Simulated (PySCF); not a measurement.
C2H2F2O3S: NMR shielding calculation

C2H2F2O3S, computed with GIAO BP86/pcSseg-1 NMR shielding, non-relativistic, gas phase (PySCF 2.14.0).

Some settings of this run were made unusual or wrong on purpose. The geometry comes from this level: GFN2-xTB. Figures and captions count atoms from 1; the log counts them from 0 in places.

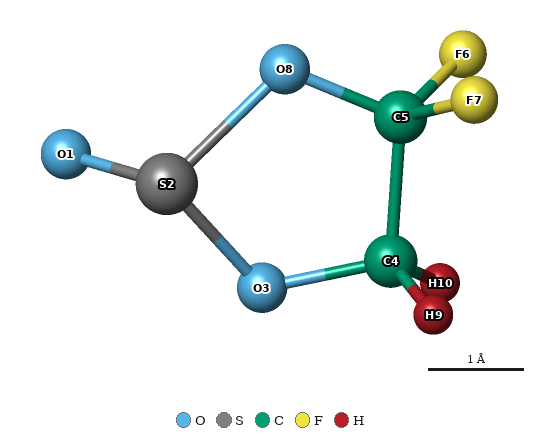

*The structure as given in the input (ball-and-stick view, seen at a tilt; atoms are numbered from 1 in the order of the input).*

**The input**
```
{"job": {"kind": "nmr", "xc": "BP86", "basis": "pcSseg-1", "pop": true, "grid": 0, "scf": {"max_cycle": 51}}, "charge": 0, "multiplicity": 1}
O      2.603491    -0.038782     1.301966
S      1.853654     0.120896     0.114093
O      0.787837    -1.158625    -0.001340
C     -0.497326    -0.790898    -0.381770
C     -0.653719     0.705399    -0.006455
F     -1.609969     0.880126     0.934029
F     -1.115484     1.398073    -1.089192
O      0.516533     1.190857     0.403781
H     -0.650646    -0.905115    -1.461127
H     -1.225489    -1.397277     0.163486
```

The first line tells a small driver script what to run in PySCF; the rest is the geometry in Å.

Hardware: 1 CPU thread, shared host.

Launch command:
```bash
OMP_NUM_THREADS=1 python <driver script> task.json out
```

**Log**
```
final grid: 10472 points
cycle   1  E = -900.4287354348  dE =  1.877e+00  |g| = 1.429e+00  |ddm| = 3.323e+00
cycle   2  E = -898.3862273844  dE =  2.043e+00  |g| = 3.477e+00  |ddm| = 3.314e+00
cycle   3  E = -900.6249485247  dE = -2.239e+00  |g| = 8.822e-01  |ddm| = 2.980e+00
cycle   4  E = -900.7715210204  dE = -1.466e-01  |g| = 2.131e-01  |ddm| = 7.922e-01
cycle   5  E = -900.7776811400  dE = -6.160e-03  |g| = 1.022e-01  |ddm| = 2.017e-01
cycle   6  E = -900.7793824116  dE = -1.701e-03  |g| = 3.241e-02  |ddm| = 7.465e-02
cycle   7  E = -900.7795503868  dE = -1.680e-04  |g| = 9.056e-03  |ddm| = 2.199e-02
cycle   8  E = -900.7795653025  dE = -1.492e-05  |g| = 2.967e-03  |ddm| = 6.967e-03
cycle   9  E = -900.7795669121  dE = -1.610e-06  |g| = 1.308e-03  |ddm| = 3.271e-03
cycle  10  E = -900.7795671560  dE = -2.438e-07  |g| = 6.964e-04  |ddm| = 1.350e-03
cycle  11  E = -900.7795672409  dE = -8.488e-08  |g| = 1.552e-04  |ddm| = 5.406e-04
cycle  12  E = -900.7795672451  dE = -4.194e-09  |g| = 5.586e-05  |ddm| = 1.529e-04
cycle  13  E = -900.7795672454  dE = -3.356e-10  |g| = 3.221e-05  |ddm| = 4.872e-05
cycle  14  E = -900.7795672455  dE = -1.580e-10  |g| = 9.531e-06  |ddm| = 2.283e-05
converged SCF energy = -900.7795672455

GIAO shielding tensors (ppm)
atom      isotropic    diamagn.    paramagn.     s11        s22        s33       span
  0 O      -10.401     393.983    -404.384   -241.569     10.990    199.376    440.945
  1 S     -103.393    1049.895   -1153.288   -353.171    -70.632    113.624    466.795
  2 O      119.790     400.491    -280.701     10.804     54.545    294.019    283.215
  3 C      100.119     248.350    -148.231     73.648     92.002    134.707     61.059
  4 C       45.039     242.944    -197.904     33.275     46.565     55.277     22.002
  5 F      247.003     472.903    -225.900    148.577    263.821    328.610    180.032
  6 F      223.353     473.106    -249.752    133.814    222.774    313.472    179.658
  7 O       52.750     403.809    -351.059    -17.717     15.909    160.058    177.775
  8 H       26.760      28.743      -1.983     23.312     26.769     30.201      6.889
  9 H       26.524      28.592      -2.068     23.297     25.945     30.330      7.033
```

**What the run reported**

```csv
quantity,value
outcome,converged
total energy,−900.779567 hartree
HOMO,−7.52 eV
LUMO,−2.58 eV
dipole moment,2.53 D
"isotropic shielding, O",−10.4 to 119.8 ppm
"isotropic shielding, S",−103.4 ppm
"isotropic shielding, C",45.0 to 100.1 ppm
"isotropic shielding, F",223.4 to 247.0 ppm
"isotropic shielding, H",26.5 to 26.8 ppm
wall time,10 s
peak memory,0.58 GiB
```

Some settings of this run were drawn to be unusual or wrong; see grid = 0. It converged; results that depend on the unusual settings are not reference values.

Hardware: one thread of AMD EPYC 9R45. The machine was shared with other jobs.
